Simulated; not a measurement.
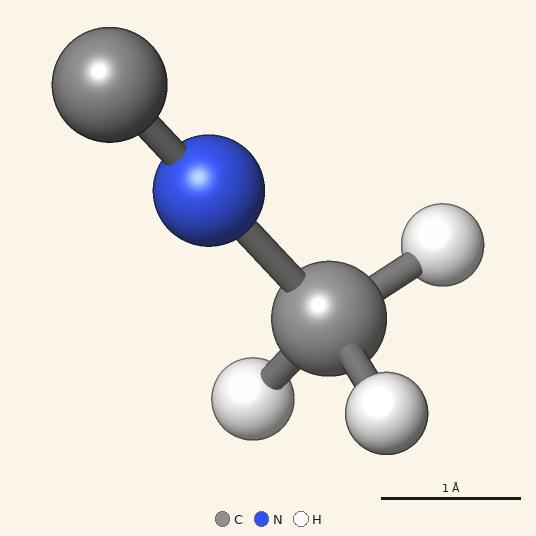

The picture shows a molecular structure as a ball-and-stick model. Every bond is drawn as one stick, whatever its order.

Computed geometry: PBE0-D4/def2-TZVP optimisation. No frequency run is at hand to confirm it as a minimum.

Which formula does it have?

C2H3N, 6 atoms: 2 carbon, 3 hydrogen and 1 nitrogen.

Give the symmetry (Schoenflies symbol).

C3v.

The PBE0-D4/def2-TZVP run behind this (6 atoms in its input) took 5.5 s of wall time on 2 threads of Arm Neoverse V2. The host was shared, so the time is rough. The program was a development build.
